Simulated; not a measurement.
# Br on Ni(100): change of the work function

How does Br on the hollow site change the work function of Ni(100) as the layer fills?

Method: plane-wave DFT, RPBE, built-in PAW, in the first sound run; inputs show where later runs differ.

## 1. The starting structure

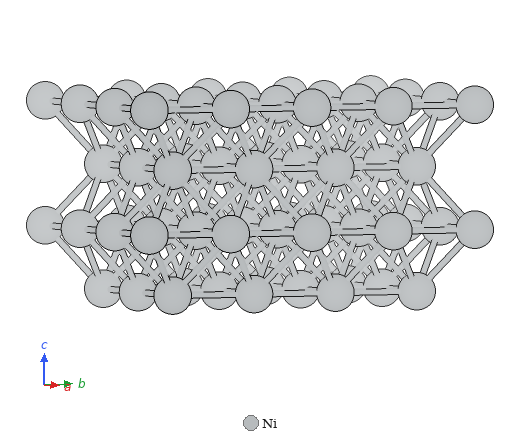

The starting structure, seen from the side, with the c axis up (nickel light grey). 3×4×1 cells are drawn. Some periodic images of atoms are drawn too.

The cell holds 4 atoms: 4 Ni. Its edges and angles: a = 2.489 Å, b = 2.489 Å, c = 23.280 Å, α = 90.0°, β = 90.0°, γ = 90.0°. Vacuum lies along c.

## 2. The clean slab

The bare slab comes first, as the zero from which every change is counted. The two lowest layers are held at bulk places and the upper ones relax. The dipole correction removes the false field that a one-sided slab makes across the periodic vacuum, so each face gets a flat vacuum level of its own.

File input.yaml:

```yaml
crystal:
  lattice:
    - [2.4890158698, 0.0, 0.0]
    - [0.0, 2.4890158698, 0.0]
    - [0.0, 0.0, 23.28]
  atoms:
    - { symbol: Ni, position: [0.5, 0.5, 0.3865979381], spin: 0.7 }
    - { symbol: Ni, position: [0.0, 0.0, 0.4621993127], spin: 0.7 }
    - { symbol: Ni, position: [0.5, 0.5, 0.5378006873], spin: 0.7 }
    - { symbol: Ni, position: [0.0, 0.0, 0.6134020619], spin: 0.7 }
magnetization:
  spin_polarized: true
kpoints:
  mp_grid: { grid: [12, 12, 1] }
hamiltonian:
  xc: rpbe
scf:
  occupations: { method: fermi_dirac, width: 0.1 }
  convergence: { dr2_threshold: 1.0e-08 }
efield:
  axis: 3
  dipole_correction: true
  ramp_position: 0.97
  ramp_width: 0.06
relax:
  f_tol: 0.02
  max_steps: 60
  constraints: [{ sites: [0, 1] }]
output:
  write_potential: true
  write_density: true
  volumetric_format: npy
```

Started as:

```sh
$ dft run input.yaml --threads 4 --pin off --max-ram 12288MiB --backend cpu --events-out ev --progress --plain --runs-dir out
```

Numbers of over 12 decimals in the logs are rounded to 6 here.

Log:

```text
Engine: dft, aarch64-unknown-linux-gnu
Pseudopotentials: kind: paw
Pseudopotential: Ni, paw, valence charge 18, recommended cutoff 420 eV (normal), Ni.paw
Functional definition: RPBE
  parameter kappa = 0.804
  parameter beta = 0.066725
  exchange = rpbe_x(kappa = kappa, mu = beta*pi^2/3)
  correlation = pbe_c(beta = beta)
Crystal: 4 atoms, lattice volume = 144.224 Å³
Basis set: ecut = 420 eV, 2797 PW (Γ), exchange–correlation on 36×36×320 points (8 copies of the dense FFT grid, shifted against one another)
Bands: 45, of which v1, the nominal top of the filled ones, is band 36 counted from 1 (35 counted from 0)
Symmetry: 8 space group operations
k-points: 28 of 144
Non-local potential: Ni, projectors of the file, l = 0: 3, l = 1: 2, l = 2: 3, l = 3: 1
PAW form: soft (Blöchl's): semilocal exchange-correlation on the pseudo side does not see the compensation charge
PAW frozen core: Ni, regenerated for the run's functional, and the local potential with it (the file was generated under x = pbe(κ = 0.804, μ = 0.219515), c = pbe(β = 0.066725))
PAW one-centre angular grid: Ni, 590 points (default); XC on 64 Gauss nodes
Initial density: superposition of atomic densities (neutral atoms: chi_scale 0, normalization atom)
Starting moments: Σ|m| = 2.8 μB on 4 of 4 sites
Initial wavefunctions: pseudopotential atomic-orbital guess
Functional: x = rpbe, c = pbe(β = 0.066725)
SCF iter   1: F=—  HF=-23373.422765 eV  |F-HF|=—  |Δ(HF+E_count)|=         —  Δρ=2.04e-2 (↑1.67e-2 ↓2.04e-2)  dr2=3.73e0  dr2_m=2.50e-1  M=2.988 μB ∫|m|=3.127 μB  β_m=1.00  ethr=3.10e-3  p=-0.000 e·Å  D=-6.64e-14 V/Å  ΔV_dip=0.00 eV  dr2_dipole=1.54e-7  V_vac-E_F(+/−)=7.04/7.04 eV  ⟨swp⟩=12.1  Hψ=13145  notcnv=0  defer=29
Mixer restart at iter 1: flushing history
efield: sawtooth ramp at fractional position 0.9700 (set: `efield.ramp_position`, or a place that a band, a saddle search or an elastic batch's reference lends), width 0.0600; the density the first Hamiltonian is built on has a dipole p = -0.000 e·Å; the dipole correction subtracts the counter field D = -6.64e-14 V/Å, which shifts the + side's vacuum level by +0.00 eV against the − side's; the planar-averaged density in the ramp window peaks in size at 2.1e-5 e/Å³
preconditioner: auto → LDOS  [metal: Δε(μ)=0.012 eV  Ē_g=6.948 eV  σ=0.100 eV  W_gap=0.03  n_scr=18 (ndim 8)  ℏωp=19.6 eV  f_vac=0.627  D(μ)=8.52/eV (n_scr^D=84)]
spin=Collinear: LDOS preconditioning applied to the charge; magnetization (m = ρ↑ − ρ↓) channel mixes plain (no charge-response kernel on spin).
SCF iter   2: F=—  HF=-23374.267233 eV  |F-HF|=—  |Δ(HF+E_count)|=   8.44e-1  Δρ=1.22e-2 (↑1.22e-2 ↓9.30e-3)  dr2=7.69e-1  dr2_m=6.00e-3  M=2.949 μB ∫|m|=3.224 μB  β_m=0.34  ethr=3.10e-3  p=-0.000 e·Å  D=-4.47e-4 V/Å  ΔV_dip=0.01 eV  dr2_dipole=2.17e-4  V_vac-E_F(+/−)=6.13/6.12 eV  ⟨swp⟩=3.0  Hψ=4364  notcnv=0  defer=74
density mixer auto → msr1: a metal under ldos (density of states about μ 3.96 of a free-electron gas's, 18 screened modes)
SCF iter   3: F=—  HF=-23375.961735 eV  |F-HF|=—  |Δ(HF+E_count)|=    1.69e0  Δρ=4.54e-3 (↑4.19e-3 ↓4.54e-3)  dr2=1.13e-1  dr2_m=2.65e-3  M=2.950 μB ∫|m|=3.292 μB  β_m=0.45  ethr=1.07e-3  p=0.000 e·Å  D=8.28e-6 V/Å  ΔV_dip=-0.00 eV  dr2_dipole=2.94e-4  V_vac-E_F(+/−)=5.55/5.55 eV  ⟨swp⟩=3.1  Hψ=4177  notcnv=0  defer=74
SCF iter   4: F=—  HF=-23377.115445 eV  |F-HF|=—  |Δ(HF+E_count)|=         —  Δρ=5.40e-3 (↑4.34e-3 ↓5.40e-3)  dr2=9.00e-2  dr2_m=2.26e-3  M=2.929 μB ∫|m|=3.327 μB  β_m=0.45  ethr=1.57e-4  p=0.000 e·Å  D=2.72e-4 V/Å  ΔV_dip=-0.01 eV  dr2_dipole=2.59e-4  V_vac-E_F(+/−)=5.10/5.11 eV  ⟨swp⟩=3.0  Hψ=4799  notcnv=0  defer=80
SCF iter   5: F=—  HF=-23377.421213 eV  |F-HF|=—  |Δ(HF+E_count)|=   3.06e-1  Δρ=4.19e-3 (↑1.26e-3 ↓4.19e-3)  dr2=2.81e-2  dr2_m=4.72e-3  M=2.857 μB ∫|m|=3.268 μB  β_m=0.72  ethr=1.25e-4  p=0.000 e·Å  D=4.16e-4 V/Å  ΔV_dip=-0.01 eV  dr2_dipole=1.31e-5  V_vac-E_F(+/−)=4.93/4.94 eV  ⟨swp⟩=2.2  Hψ=4044  notcnv=0  defer=85
SCF iter   6: F=—  HF=-23377.503695 eV  |F-HF|=—  |Δ(HF+E_count)|=   8.25e-2  Δρ=3.48e-3 (↑1.11e-3 ↓3.48e-3)  dr2=1.84e-2  dr2_m=2.33e-3  M=2.783 μB ∫|m|=3.198 μB  β_m=0.86  ethr=3.90e-5  p=0.000 e·Å  D=2.37e-5 V/Å  ΔV_dip=-0.00 eV  dr2_dipole=6.68e-7  V_vac-E_F(+/−)=4.80/4.80 eV  ⟨swp⟩=2.2  Hψ=4157  notcnv=0  defer=90
SCF iter   7: F=—  HF=-23377.503476 eV  |F-HF|=—  |Δ(HF+E_count)|=   2.20e-4  Δρ=1.47e-3 (↑1.47e-3 ↓1.46e-3)  dr2=7.62e-3  dr2_m=4.36e-5  M=2.780 μB ∫|m|=3.195 μB  β_m=0.66  ethr=2.56e-5  p=0.000 e·Å  D=3.31e-4 V/Å  ΔV_dip=-0.01 eV  dr2_dipole=4.40e-5  V_vac-E_F(+/−)=4.72/4.73 eV  ⟨swp⟩=2.6  Hψ=4724  notcnv=0  defer=95
SCF iter   8: F=—  HF=-23377.501740 eV  |F-HF|=—  |Δ(HF+E_count)|=   1.74e-3  Δρ=4.46e-4 (↑2.47e-4 ↓4.46e-4)  dr2=2.58e-4  dr2_m=1.10e-4  M=2.778 μB ∫|m|=3.191 μB  β_m=0.78  ethr=1.06e-5  p=-0.000 e·Å  D=-2.21e-5 V/Å  ΔV_dip=0.00 eV  dr2_dipole=3.75e-7  V_vac-E_F(+/−)=4.74/4.74 eV  ⟨swp⟩=2.0  Hψ=3900  notcnv=0  defer=91
SCF iter   9: F=—  HF=-23377.501715 eV  |F-HF|=—  |Δ(HF+E_count)|=   2.54e-5  Δρ=1.71e-4 (↑9.75e-5 ↓1.71e-4)  dr2=5.01e-5  dr2_m=1.22e-5  M=2.776 μB ∫|m|=3.191 μB  β_m=0.85  ethr=3.58e-7  p=0.000 e·Å  D=7.31e-5 V/Å  ΔV_dip=-0.00 eV  dr2_dipole=6.41e-8  V_vac-E_F(+/−)=4.72/4.72 eV  ⟨swp⟩=3.2  Hψ=5639  notcnv=0  defer=91
SCF iter  10: F=—  HF=-23377.501752 eV  |F-HF|=—  |Δ(HF+E_count)|=   3.77e-5  Δρ=2.20e-4 (↑1.53e-4 ↓2.20e-4)  dr2=1.16e-4  dr2_m=2.44e-6  M=2.775 μB ∫|m|=3.190 μB  β_m=0.63  ethr=6.96e-8  p=-0.000 e·Å  D=-1.01e-4 V/Å  ΔV_dip=0.00 eV  dr2_dipole=9.44e-7  V_vac-E_F(+/−)=4.71/4.71 eV  ⟨swp⟩=2.1  Hψ=4589  notcnv=0  defer=90
SCF iter  11: F=—  HF=-23377.501720 eV  |F-HF|=—  |Δ(HF+E_count)|=   3.26e-5  Δρ=3.76e-5 (↑3.37e-5 ↓3.76e-5)  dr2=3.75e-6  dr2_m=4.64e-7  M=2.775 μB ∫|m|=3.190 μB  β_m=0.62  ethr=6.96e-8  p=0.000 e·Å  D=1.92e-5 V/Å  ΔV_dip=-0.00 eV  dr2_dipole=3.43e-7  V_vac-E_F(+/−)=4.71/4.71 eV  ⟨swp⟩=2.3  Hψ=4391  notcnv=0  defer=91
SCF iter  12: F=—  HF=-23377.501721 eV  |F-HF|=—  |Δ(HF+E_count)|=   1.42e-6  Δρ=1.55e-5 (↑4.69e-6 ↓1.55e-5)  dr2=2.91e-7  dr2_m=8.15e-8  M=2.775 μB ∫|m|=3.190 μB  β_m=0.77  ethr=5.21e-9  p=0.000 e·Å  D=1.04e-6 V/Å  ΔV_dip=-0.00 eV  dr2_dipole=5.55e-10  V_vac-E_F(+/−)=4.71/4.71 eV  ⟨swp⟩=3.0  Hψ=5140  notcnv=0  defer=91
[...]
preconditioner: auto → LDOS  [metal: Δε(μ)=0.007 eV  Ē_g=6.754 eV  σ=0.100 eV  W_gap=0.02  n_scr=18 (ndim 8)  ℏωp=19.6 eV  f_vac=0.637  D(μ)=7.41/eV (n_scr^D=74)]
spin=Collinear: LDOS preconditioning applied to the charge; magnetization (m = ρ↑ − ρ↓) channel mixes plain (no charge-response kernel on spin).
SCF iter   2: F=—  HF=-23377.511396 eV  |F-HF|=—  |Δ(HF+E_count)|=   2.92e-4  Δρ=7.55e-4 (↑7.55e-4 ↓6.74e-4)  dr2=2.27e-3  dr2_m=4.20e-5  M=2.785 μB ∫|m|=3.205 μB  β_m=0.31  ethr=1.95e-5  p=-0.000 e·Å  D=-4.67e-4 V/Å  ΔV_dip=0.01 eV  dr2_dipole=4.36e-4  V_vac-E_F(+/−)=4.73/4.72 eV  ⟨swp⟩=2.0  Hψ=3680  notcnv=0  defer=90
density mixer auto → msr1: a metal under ldos (density of states about μ 3.57 of a free-electron gas's, 18 screened modes)
SCF iter   3: F=—  HF=-23377.511475 eV  |F-HF|=—  |Δ(HF+E_count)|=   7.86e-5  Δρ=5.34e-4 (↑5.34e-4 ↓4.35e-4)  dr2=2.14e-4  dr2_m=1.29e-4  M=2.784 μB ∫|m|=3.204 μB  β_m=0.37  ethr=3.15e-6  p=-0.000 e·Å  D=-5.40e-4 V/Å  ΔV_dip=0.01 eV  dr2_dipole=1.38e-5  V_vac-E_F(+/−)=4.73/4.72 eV  ⟨swp⟩=2.3  Hψ=3508  notcnv=0  defer=88
SCF iter   4: F=—  HF=-23377.511590 eV  |F-HF|=—  |Δ(HF+E_count)|=   1.15e-4  Δρ=3.07e-4 (↑2.80e-4 ↓3.07e-4)  dr2=6.67e-5  dr2_m=5.65e-5  M=2.786 μB ∫|m|=3.205 μB  β_m=0.46  ethr=2.97e-7  p=-0.000 e·Å  D=-3.86e-4 V/Å  ΔV_dip=0.01 eV  dr2_dipole=4.02e-7  V_vac-E_F(+/−)=4.72/4.71 eV  ⟨swp⟩=2.1  Hψ=4109  notcnv=0  defer=89
SCF iter   5: F=—  HF=-23377.511652 eV  |F-HF|=—  |Δ(HF+E_count)|=   6.15e-5  Δρ=1.15e-4 (↑1.15e-4 ↓1.08e-4)  dr2=2.68e-5  dr2_m=5.39e-6  M=2.785 μB ∫|m|=3.205 μB  β_m=0.49  ethr=9.27e-8  p=-0.000 e·Å  D=-2.30e-4 V/Å  ΔV_dip=0.01 eV  dr2_dipole=3.29e-6  V_vac-E_F(+/−)=4.72/4.71 eV  ⟨swp⟩=2.0  Hψ=4511  notcnv=0  defer=89
SCF iter   6: F=—  HF=-23377.511660 eV  |F-HF|=—  |Δ(HF+E_count)|=   8.52e-6  Δρ=6.42e-5 (↑4.27e-5 ↓6.42e-5)  dr2=1.90e-6  dr2_m=2.35e-6  M=2.786 μB ∫|m|=3.206 μB  β_m=0.59  ethr=3.72e-8  p=-0.000 e·Å  D=-7.42e-5 V/Å  ΔV_dip=0.00 eV  dr2_dipole=3.37e-8  V_vac-E_F(+/−)=4.71/4.71 eV  ⟨swp⟩=2.1  Hψ=3759  notcnv=0  defer=89
SCF iter   7: F=—  HF=-23377.511664 eV  |F-HF|=—  |Δ(HF+E_count)|=   3.95e-6  Δρ=3.23e-5 (↑2.29e-5 ↓3.23e-5)  dr2=1.53e-6  dr2_m=4.51e-7  M=2.786 μB ∫|m|=3.206 μB  β_m=0.63  ethr=2.63e-9  p=-0.000 e·Å  D=-2.87e-5 V/Å  ΔV_dip=0.00 eV  dr2_dipole=8.49e-8  V_vac-E_F(+/−)=4.71/4.71 eV  ⟨swp⟩=2.7  Hψ=4963  notcnv=0  defer=89
SCF iter   8: F=—  HF=-23377.511664 eV  |F-HF|=—  |Δ(HF+E_count)|=   4.73e-7  Δρ=2.00e-5 (↑1.30e-5 ↓2.00e-5)  dr2=6.86e-7  dr2_m=1.20e-7  M=2.786 μB ∫|m|=3.207 μB  β_m=0.59  ethr=2.12e-9  p=0.000 e·Å  D=2.22e-5 V/Å  ΔV_dip=-0.00 eV  dr2_dipole=7.02e-9  V_vac-E_F(+/−)=4.71/4.71 eV  ⟨swp⟩=2.4  Hψ=4591  notcnv=0  defer=89
SCF iter   9: F=—  HF=-23377.511664 eV  |F-HF|=—  |Δ(HF+E_count)|=   1.44e-7  Δρ=6.49e-6 (↑1.90e-6 ↓6.49e-6)  dr2=6.36e-8  dr2_m=2.00e-8  M=2.786 μB ∫|m|=3.207 μB  β_m=0.56  ethr=9.53e-10  p=0.000 e·Å  D=3.33e-5 V/Å  ΔV_dip=-0.00 eV  dr2_dipole=7.53e-9  V_vac-E_F(+/−)=4.71/4.71 eV  ⟨swp⟩=2.1  Hψ=3669  notcnv=0  defer=89
SCF iter  10: F=—  HF=-23377.511664 eV  |F-HF|=—  |Δ(HF+E_count)|=   7.96e-8  Δρ=2.38e-6 (↑1.84e-6 ↓2.38e-6)  dr2=7.49e-9  dr2_m=3.91e-9  M=2.786 μB ∫|m|=3.207 μB  β_m=0.58  ethr=8.83e-11  p=0.000 e·Å  D=3.49e-5 V/Å  ΔV_dip=-0.00 eV  dr2_dipole=1.54e-10  V_vac-E_F(+/−)=4.71/4.71 eV  ⟨swp⟩=2.0  Hψ=3666  notcnv=0  defer=89
SCF iter  11: F=-23377.511664 eV  HF=-23377.511664 eV  |F-HF|=4.71e-9  |Δ(HF+E_count)|=   1.04e-8  Δρ=1.71e-6 (↑8.49e-7 ↓1.71e-6)  dr2=6.31e-9  dr2_m=6.28e-10  M=2.786 μB ∫|m|=3.207 μB  ethr=1.04e-11  p=0.000 e·Å  D=3.61e-5 V/Å  ΔV_dip=-0.00 eV  dr2_dipole=6.20e-10  V_vac-E_F(+/−)=4.71/4.71 eV  ⟨swp⟩=6.9  Hψ=16815  notcnv=0
SCF 3 converged in 11 iterations: F = -23377.511664 eV  dr2 = 6.31e-9
relax step   3: F+E_penalty+E_count = -23377.51166440 eV  Δ(F+E_penalty+E_count) = -4.219e-3 eV  max|allowed force component| = 6.383e-3 eV/Å  Δτ_max = 0.0371 Å  (11 SCF iters, accepted)
NSCF: frozen V_eff on 28 k-points
the band table was solved once a step of the walk had ended and its energy, with any forces and stress, was formed, with the checks that follow a solve (14477 applications of the Hamiltonian). They found nothing against the state; the energy, forces and stress were not computed again (output.eigenvalues in the input reference)
WARN: The output density's exchange-correlation potential varies sharply where the density is thin. Do not read a vacuum level from v_tot or v_xc, or from such a field of the output density. On a cell that repeats whose density bears no net charge and no dipole along the vacuum's axis use v_es (v_loc + v_h of the components); under efield.dipole_correction with no amplitude use v_es + v_field, which holds any externa [...]
SCF converged after 11 iterations
Magnetization: 2.7861 μB (37.3931 up, 34.6069 down)
Absolute magnetization: 3.2097 μB (∫|ρ↑−ρ↓|, with the PAW one-centre terms)
Spin contamination: 0.0458 ħ² per cell (⟨S²⟩ above its minimum at these occupations)
Per-site moments (μB) at R_I (Å): [(0.776227, 1.026719), (0.708752, 1.026719), (0.710326, 1.018914), (0.774186, 1.018914)]
Free energy (F): -23377.511664 eV
Harris-Foulkes:  -23377.511664 eV  (|F-HF|=4.71e-9)
Internal energy: -23377.271404 eV  (E = F + TS)
E sigma→0 (E₀):  -23377.391534 eV
Entropy (-TS):   -0.240261 eV (-60.065 meV/atom)
Fermi energy:    2.305891 eV
Dipole field:    D = 0.000076 V/Å  (p = 0.000060 e·Å, saw-weighted, corrected)
Work function:   Φ+ = 4.7123 eV   Φ− = 4.7141 eV
Levels:          The Fermi level and band energies are counted from a zero that moves with the ramp; work functions are not
--- Per-component energies (eV) ---
  E_band       = -2266.848672
  E_kinetic    = 1124.023402
  E_local      = -158613.116405  (includes V_loc(G=0)·N_el)
  E_nonlocal   = 2551.096165
  E_hartree    = 77607.842121
  E_xc         = -335.075522
  E_vxc        = -431.032485  (∫ρ·V_xc dr)
  E_paw        = -6547.490958  (= ΣΔE_a)
  E_vpaw       = -2113.518254  (= ΣTr[D̂ρ^β])
  E_aug_tail   = 0.002143  (compensation charges beyond the density's cutoff)
  E_efield     = 0.000000  (sawtooth field / dipole correction)
  E_vefield    = -0.000122  (∫n·V_field dr)
  E_ewald      = 60835.625031
  E_core_change = -0.177381  (= ΣΔE_core)
  E_smearing   = -0.240261  (= −TS)
  E_closure    = 0.000000  (closes the sum)
  Σ components = -23377.511664   (vs F -23377.511664, Δ=0.00e0)
--- Forces (eV/Å), atoms counted from 1 ---
  atom   1  Ni    -0.00000000     0.00000000     0.13344849
  atom   2  Ni     0.00000000     0.00000000    -0.14305050
  atom   3  Ni     0.00000000     0.00000000     0.00638327
  atom   4  Ni     0.00000000     0.00000000     0.00321190
  max |Σ_I F_I| component: 6.84e-6 eV/Å
--- Band table (eV; the first three rows and the last of 56) ---
  k-point 0 ↑: bands = [... 32 lower, 1.3326, 1.3597, 1.3597, 1.6042, 1.7034, 1.7116, 1.7116, 2.3910, ... 5 higher]
  k-point 1 ↑: bands = [... 32 lower, 1.1240, 1.1705, 1.4589, 1.4873, 1.5393, 1.6676, 1.7343, 2.7565, ... 5 higher]
  k-point 2 ↑: bands = [... 32 lower, 0.9849, 1.0321, 1.4153, 1.4557, 1.5821, 1.6531, 1.7297, 3.4811, ... 5 higher]
  k-point 27 ↓: bands = [... 32 lower, 2.7227, 2.7466, 2.9694, 2.9828, 5.8342, 5.8342, 8.2082, 8.2082, ... 5 higher]
--- Relaxed structure (3 steps of the walk, 3 accepted, 0 SCFs on fresh bases) ---
  F+E_penalty+E_count = -23377.51166440 eV   max|allowed force component| = 6.383e-3 eV/Å
  atoms:
    - { symbol: Ni, position: [0.5, 0.5, 0.386598] }
    - { symbol: Ni, position: [0.0, 0.0, 0.4621993127] }
    - { symbol: Ni, position: [0.5, 0.5, 0.540306] }
    - { symbol: Ni, position: [0, 0.0, 0.614753] }
```

Wall time 45 s (4 threads of Arm Neoverse V1, shared host); peak memory 0.6 GiB; 2.9 min of CPU time.

The steps of the relaxation:

```tsv
step	energy less that of the first step (eV)	largest force component (eV/Å)
1	0.0000	0.3952
2	-0.0057	0.2589
3	-0.0099	0.0064
```

The run keeps the 8 symmetry operations that it works with, so distortions that break them were not tested.

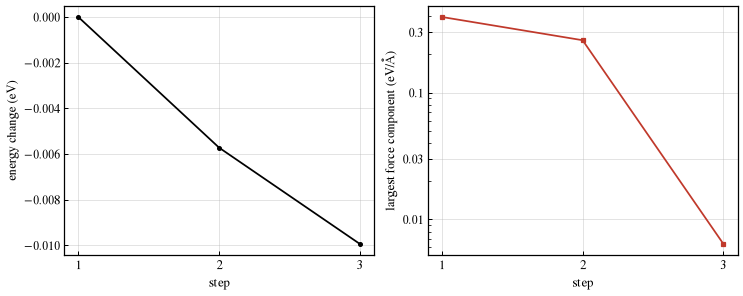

Energy and largest force along the relaxation.

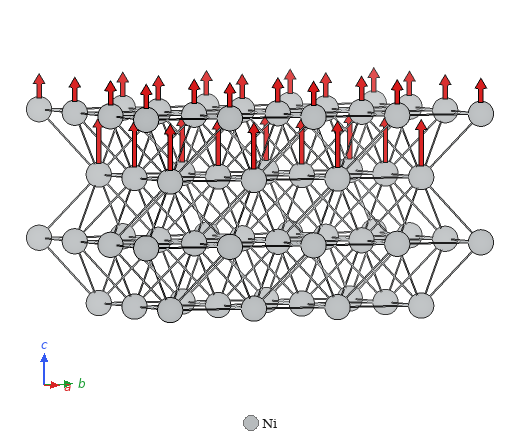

Displacements in the relaxation, exaggerated; the longest in the cell stands for 0.06 Å. 3×4×1 cells are drawn. Some periodic images of atoms are drawn too.

The atoms that moved most (Å):

```tsv
atom	dx	dy	dz	length
Ni3	0.000	0.000	0.058	0.058
Ni4	0.000	0.000	0.031	0.031
```

Final coordinates:

```cif
data_structure
_symmetry_space_group_name_H-M 'P 1'
_symmetry_Int_Tables_number 1
_cell_length_a 2.4890
_cell_length_b 2.4890
_cell_length_c 23.2800
_cell_angle_alpha 90.000
_cell_angle_beta 90.000
_cell_angle_gamma 90.000
_cell_volume 144.22
loop_
_atom_site_label
_atom_site_type_symbol
_atom_site_fract_x
_atom_site_fract_y
_atom_site_fract_z
_atom_site_occupancy
Ni1 Ni 0.50000 0.50000 0.38660 1
Ni2 Ni 0.00000 0.00000 0.46220 1
Ni3 Ni 0.50000 0.50000 0.54031 1
Ni4 Ni 0.00000 0.00000 0.61475 1
```

This step gave:

```yaml
energy_at_zero_smearing: -23377.3915 eV
total_moment: 2.786 μB
site_moments: 0.7762, 0.7088, 0.7103, 0.7742 μB
work_function_upper_face: 4.712 eV
dipole_along_the_normal: 6.02e-5 e·Å
```

Running mean over 1.76 Å of the planar mean; the ramp of the sawtooth is left out. Electron's electrostatic potential energy less the Fermi level against z:

```tsv
z (Å)	electron's electrostatic potential energy less the Fermi level (eV)
4	4.71
6	4.67
8	-1.84
10	-10.3
12	-9.92
14	-10.4
16	3.59
18	4.71
20	4.71
```

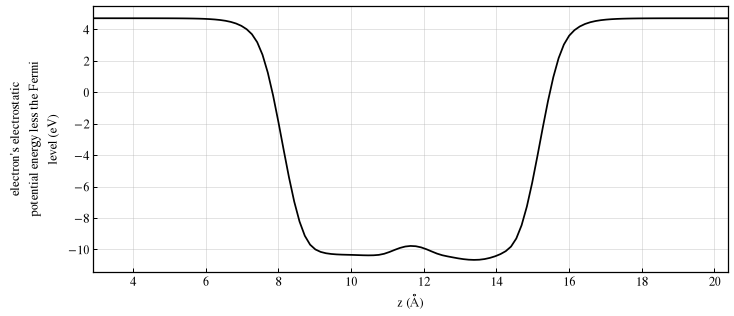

Electron's electrostatic potential energy less the Fermi level, plotted against z.

Site moment by atom:

```tsv
atom	site moment (μB)
Ni1	0.776
Ni2	0.709
Ni3	0.710
Ni4	0.774
```

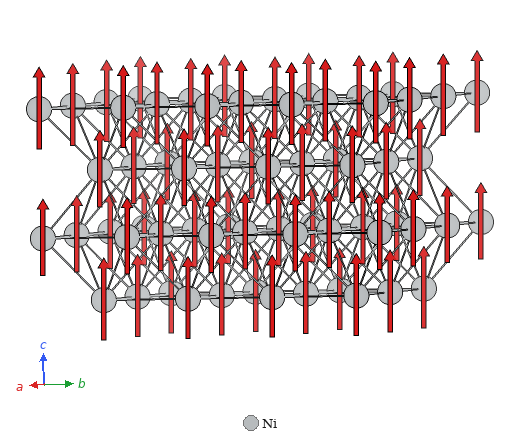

Site moment as arrows, the longest 0.776 μB. Up and down stand for the sign. Arrows give size and sign along the axis of quantisation, drawn up and down the page. 3×4×1 cells are drawn. Some periodic images of atoms are drawn too.

The relaxation took 3 steps and lowered the energy by 0.0099 eV; the largest force on the free atoms ends at 0.0064 eV/Å.

The work function of the upper face is 4.71 eV.

(Part 1 of 6 ends here.)

[Logs are printed without paths, hosts, clocks, repeated set-up lines and the standing remarks that a program may print on its own settings, such as how far it seeks lower states.]

[Hosts, paths, dates, database ids (printed as entryN), source tags and the programs' standing remarks are cut or masked in the printed files.]

[Maps of the electrostatic potential energy from the program leave out the sawtooth potential of an applied field or a dipole correction, so their vacuum need not be flat; planar profiles and work functions include it.]
